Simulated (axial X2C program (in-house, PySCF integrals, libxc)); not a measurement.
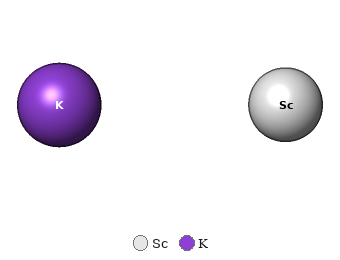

Fig. 1: The molecule at the reference distance of 4.004 Å.

**Relativistic diatomic calculation for ScK**

System: ScK, single determinant with M_S = 1 and |Λ| = 0 (not the lowest found).
Method: PBE0, spin-free X2C-1e, Sc dyall-cv3z, K dyall-cv3z (cores contracted) (axial X2C program (in-house, PySCF integrals, libxc)).

### Input file
```
{"zs": [21, 19], "q": 0, "bas": ["dyall-cv3z", "dyall-cv3z"], "levels": ["PBE0", "HF", "B97-3"], "cc": true, "r0": 3.44, "thr": -1.0, "nmax": 90, "npts": 10, "nst": 2, "ntry": 6}
```

The line is the task of a batch: nuclear charges, charge, bases, the levels to run, a first guess of the distance and further settings. This report covers PBE0 without spin-orbit coupling. The log is that of the reference distance 4.004 Å, started from orbitals converged before.

The run was one of a batch that the task file lists, launched with:
```bash
python <driver script> task.json out
```

### Output
```
spin-free X2C-1e  PBE0
basis functions 229  fitting functions 1052  grid points 5808
iter        total energy     max residual
   1      -1366.084214680     6.19e-05
   2      -1366.084214789     3.32e-05
   3      -1366.084214824     1.64e-05
   4      -1366.084214830     5.34e-06
converged
one-electron -1978.08297951  Coulomb 631.79542648  exact exchange -17.79696442  xc functional -54.73239148  nuclear repulsion 52.73269410
```

### The points of the curve

| R (Å) | E (hartree) | dipole (D; origin at the first atom, positive when the second is positive) | highest filled (eV) | lowest empty (eV) |
| --- | --- | --- | --- | --- |
| 3.644 | −1366.081978 | 2.44 | −2.88 | −1.82 |
| 3.764 | −1366.083182 | 2.46 | −2.89 | −1.80 |
| 3.884 | −1366.083887 | 2.45 | −2.90 | −1.79 |
| 4.004 | −1366.084215 | 2.43 | −2.92 | −1.78 |
| 4.144 | −1366.084245 | 2.38 | −2.93 | −1.77 |
| 4.284 | −1366.084012 | 2.32 | −2.95 | −1.76 |
| 4.465 | −1366.083468 | 2.21 | −2.97 | −1.75 |

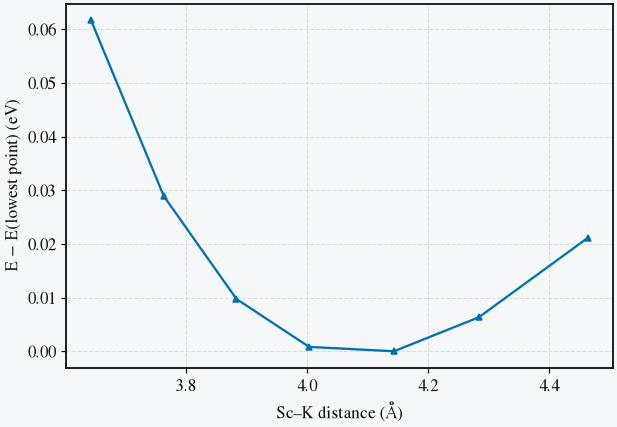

Fig. 2: Energy at 7 bond lengths, for one set of occupations held fixed; the line joins the points. A polynomial of degree 5 through 7 points gives rₑ = 4.086 Å, ωₑ = 74.53 cm⁻¹, ωₑxₑ = 0.70 cm⁻¹ and Bₑ = 0.04838 cm⁻¹. The minimum lies 0.21 eV below Sc + K, each computed as one determinant at the same level.

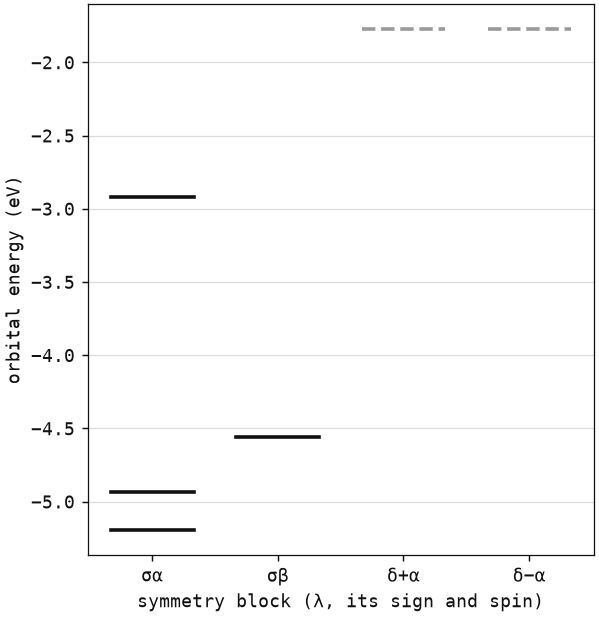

Fig. 3: Orbital energies near the frontier at 4.00 Å, filled (solid) and empty (dashed); a label such as π−α means λ = −1 and α spin. The highest filled orbital (σα; 49 % K s, 40 % Sc p) lies at −2.92 eV, the lowest empty one (δ−α; 100 % Sc d) at −1.78 eV.

### Key numbers

- outcome: converged
- bond length rₑ: 4.086 Å
- ωₑ: 74.53 cm⁻¹
- energy at the minimum: −1366.08427 hartree
- depth below the fragments: 0.21 eV
- largest ⟨S²⟩ along the curve: 2.01
- hardware: 1 thread of AMD EPYC (Zen 3), 16 GiB of memory available, shared host
- wall time: 4.7 s
- peak memory: 0.85 GiB

### Notes

Limits: 7 of the 10 points asked for were kept.
